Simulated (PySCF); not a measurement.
**C2H14OSi5: density, localisation and related maps**

```yaml
atoms:
  - { symbol: Si, position_ang: [-3.8791, -0.1488, -0.1080] }
  - { symbol: C, position_ang: [-2.3221, -1.2304, -0.3341] }
  - { symbol: O, position_ang: [-1.2717, -0.8393, 0.5123] }
  - { symbol: Si, position_ang: [-0.1800, 0.3340, 0.2513] }
  - { symbol: C, position_ang: [1.0486, 0.0953, 1.6866] }
  - { symbol: Si, position_ang: [2.8022, 0.7570, 1.3289] }
  - { symbol: Si, position_ang: [3.1964, 0.2745, -0.9109] }
  - { symbol: Si, position_ang: [1.0156, 0.0700, -1.7176] }
  - { symbol: H, position_ang: [-4.2869, -0.1846, 1.2945] }
  - { symbol: H, position_ang: [-3.5737, 1.2206, -0.5224] }
  - { symbol: H, position_ang: [-4.9146, -0.7197, -0.9712] }
  - { symbol: H, position_ang: [-1.9797, -1.2032, -1.3761] }
  - { symbol: H, position_ang: [-2.5446, -2.2756, -0.0949] }
  - { symbol: H, position_ang: [-0.8313, 1.6532, 0.3847] }
  - { symbol: H, position_ang: [1.1201, -0.9690, 1.9135] }
  - { symbol: H, position_ang: [0.6591, 0.5636, 2.5883] }
  - { symbol: H, position_ang: [2.7931, 2.2033, 1.5998] }
  - { symbol: H, position_ang: [3.7166, 0.1782, 2.3244] }
  - { symbol: H, position_ang: [4.0175, -0.9327, -1.0928] }
  - { symbol: H, position_ang: [3.9921, 1.3099, -1.5863] }
  - { symbol: H, position_ang: [0.6630, 1.0609, -2.7487] }
  - { symbol: H, position_ang: [0.7488, -1.1978, -2.4222] }
```

Geometry: GFN2-xTB.

Method: PBE0/pcSseg-1, SCF density, gas phase, non-relativistic (PySCF 2.14.0).

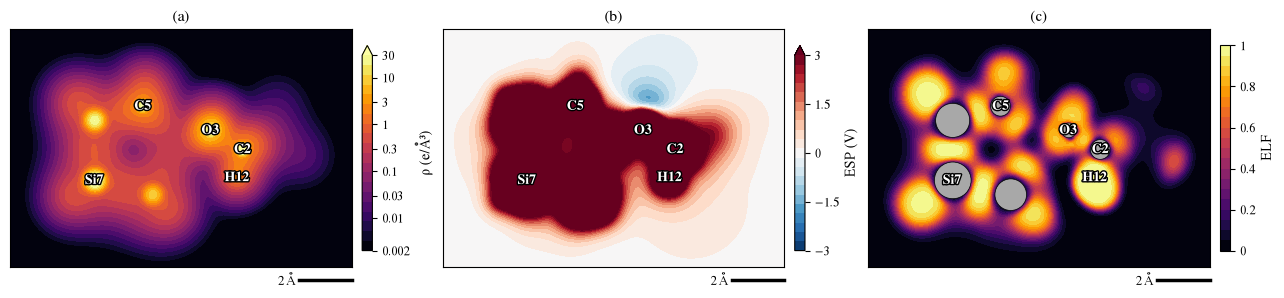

Figure 1. (a) electron density; (b) electrostatic potential; (c) ELF on the plane of atoms O3, C2 and H12. Grey discs cover the atomic cores in the ELF map.

Describe what can be read from this map.

Atoms in the plane: C, O, Si and H.
C–O (1.40 Å): the density is about 2 e/Å³ at the midpoint, with its minimum of 1.7 e/Å³ about 0.5 Å from C; the ELF peaks at about 0.90 between the atoms; a shared but strongly polarised pair.
C–H (1.10 Å): ρ is about 2 e/Å³ halfway; the ELF climbs to about 1 towards the hydrogen, as it does in any bond to H (a covalent bond by its length).
The ELF also peaks beside O3, away from the bonds: lone-pair regions.
In this plane, outside the dense part of the molecule, the potential is most negative (−1.6 V) near O3.

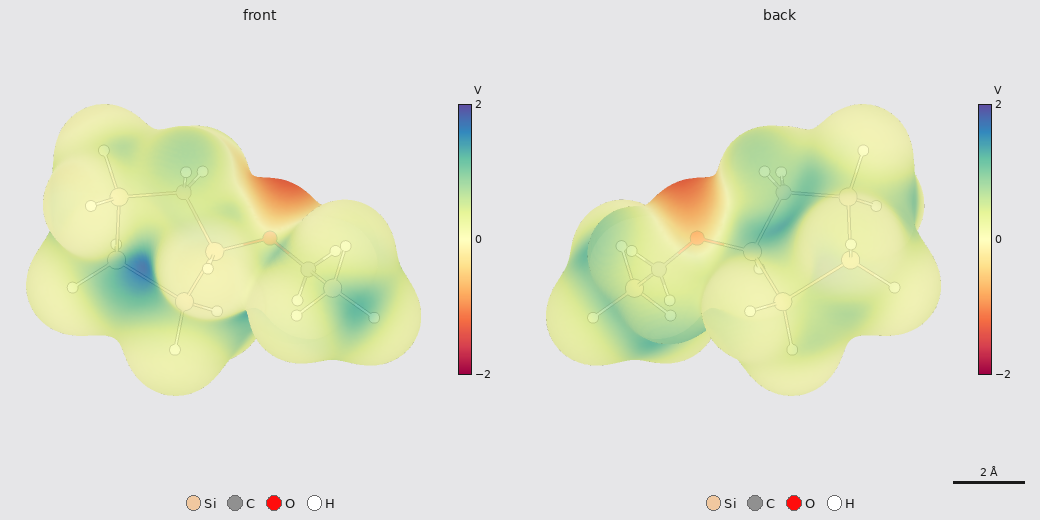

Figure 2. The electrostatic potential painted on the density surface at 0.002 e/bohr³, seen from the front and from behind; red is negative and blue positive.

Where is the surface potential most negative and most positive?

The most negative region (about −1.2 V) lies over O3, the most positive (about +1.5 V) over Si4, Si6, Si7 and Si8. O3 is a likely acceptor of a hydrogen bond.

How polar is the molecule by this calculation?

Its dipole moment is 0.88 D.

Run time: a run of the PBE0/pcSseg-1 NMR shielding calculation behind this (22 atoms in its input) needed 1.8 min of wall time on one thread of Intel Xeon, with a peak memory of 1.1 GiB. The host was shared with other jobs.
